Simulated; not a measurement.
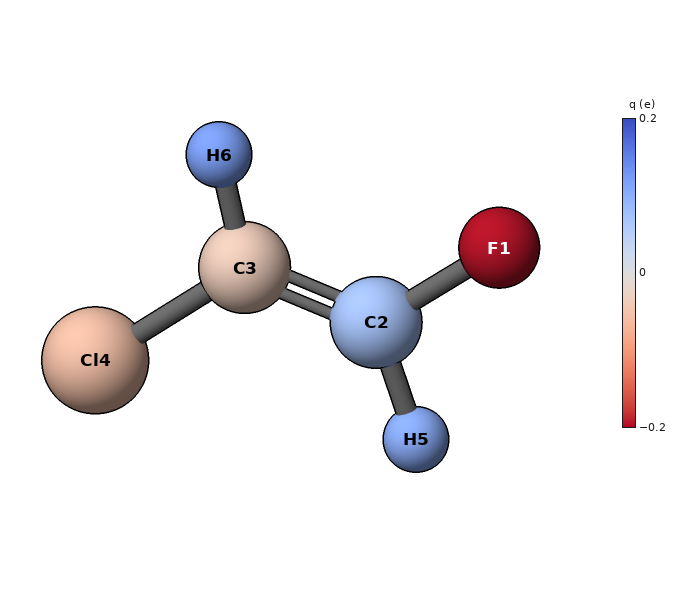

Atoms are coloured by their Mulliken charges. Geometry: atoms displaced at random (about 0.07 Å) from a stationary point of GFN2-xTB. Properties computed with RKS PBE0-D4/def2-TZVPP.

Give the Mulliken charges atom by atom.

| atom | value (e) |
| --- | --- |
| F1 | −0.19 |
| C2 | 0.07 |
| C3 | −0.03 |
| Cl4 | −0.05 |
| H5 | 0.10 |
| H6 | 0.11 |

Mulliken values depend strongly on the basis set and can even reverse the polarity of a bond.

Cost: the PBE0-D4/def2-TZVPP run behind this (6 atoms in its input) took 1.2 s of wall time on 4 threads (processor not recorded). The program was a development build.
